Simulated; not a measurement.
# Work function of V₂N(OH)₂ MXene monolayer

V₂N(OH)₂ MXene monolayer between vacuum on both sides (LDA, 12 × 12 k-points in the plane). The curve is the electrostatic potential energy of an electron, averaged over planes parallel to the surface; zero is the Fermi level.

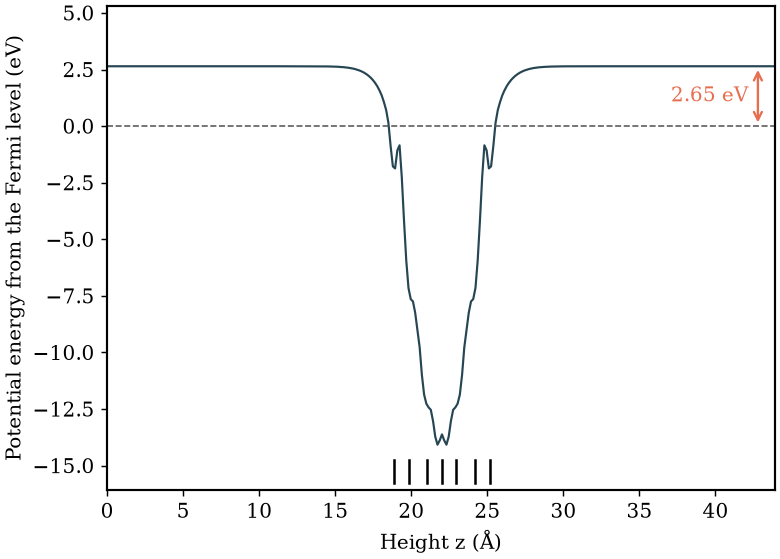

Away from the layers the potential is flat, and its height above the Fermi level is the work function: 2.65 eV on both faces. The ticks at the foot mark the seven atomic layers, 6.3 Å from the first to the last. Near the atoms the curve depends on how their cores are smoothed; only its flat parts count here. The sheet is a model: the run doesn't tell whether it can be made.

Values given without a source come from calculations.

Cost of the run (cell relaxation, LDA, spin-polarised, V2H2NO2, 7 atoms, k-mesh 12×12×1, cutoff 420 eV): 2.1 min of wall time on 4 threads of Arm Neoverse V1, shared host.
